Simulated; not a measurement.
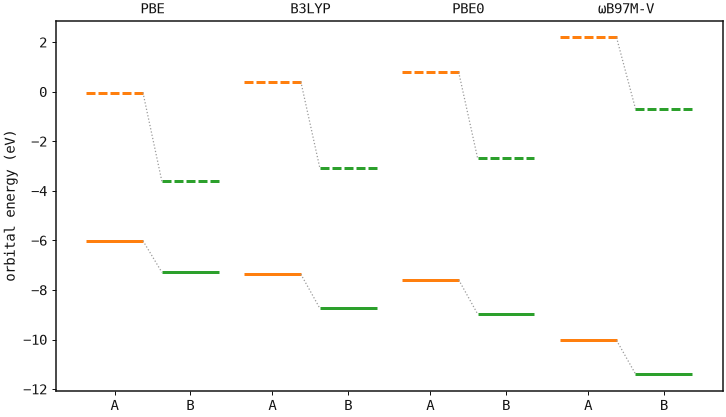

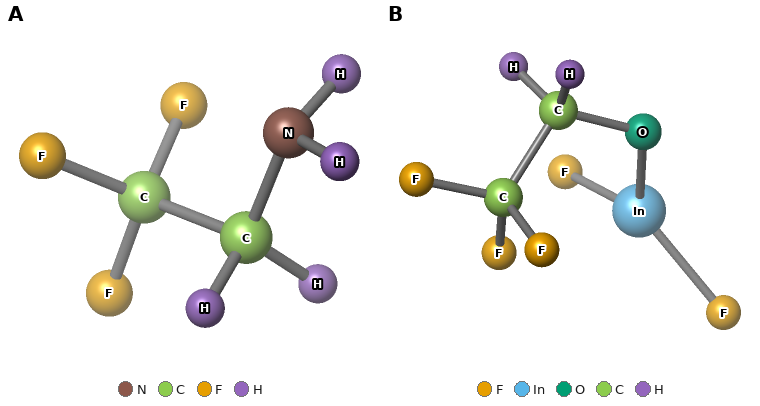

One change: A, C₂H₄F₃N (SMILES NCC(F)(F)F), becomes B, C₂H₂F₅InO (SMILES [F][In]([F])[O]CC(F)(F)F). NH₂ on C is replaced by InOF₂ (bound through O). HOMO (solid) and LUMO (dashed) computed in def2-TZVPP at PBE0-D4/def2-TZVP geometries, both minima by their frequencies, gas phase. Empty levels above zero depend strongly on the basis.

What does the change do to HOMO and LUMO?

PBE: the HOMO falls by 1.28 eV, the LUMO falls by 3.58 eV, and the separation goes from 5.98 to 3.67 eV. B3LYP: the HOMO falls by 1.38 eV, the LUMO falls by 3.47 eV, and the separation goes from 7.77 to 5.67 eV. PBE0: the HOMO falls by 1.38 eV, the LUMO falls by 3.48 eV, and the separation goes from 8.38 to 6.29 eV. ωB97M-V: the HOMO falls by 1.36 eV, the LUMO falls by 2.88 eV, and the separation goes from 12.22 to 10.70 eV.

Do the functionals agree on the effect?

They agree on the direction for both levels; the HOMO shift lies between −1.38 and −1.28 eV and the LUMO shift between −3.58 and −2.88 eV, while the separations themselves differ by up to 7.0 eV between functionals.

Note: core potentials past krypton; spin-orbit coupling is left out, and with In it can shift these values; one conformer of each flexible molecule.
